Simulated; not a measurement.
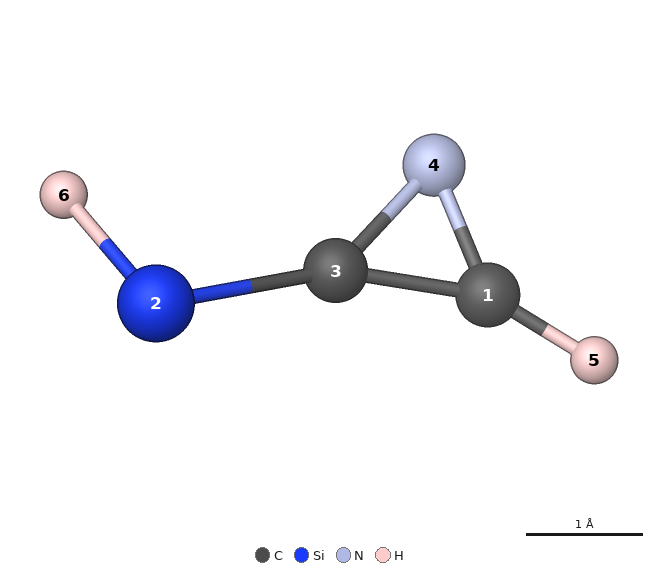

The view is orthographic, and the bar gives the scale. The species is neutral and a spin doublet. The geometry was computed by an optimisation with PBE0-D4/def2-TZVP. No frequency run is at hand to confirm it as a minimum.

Give an XYZ file in the frame of the picture: x to the right, y up, z towards the viewer, origin at the mean of the atomic positions.

```xyz
6
C2H2NSi
C    1.23  -0.26  -0.25
Si  -1.64  -0.33   1.00
C   -0.08  -0.05   0.09
N    0.77   0.86  -0.65
H    2.16  -0.83  -0.30
H   -2.44   0.61   0.11
```

Cost: the PBE0-D4/def2-TZVP run behind this (6 atoms in its input) took 42 s of wall time on 2 threads of Arm Neoverse V1. The host was shared, and the program was a development build.
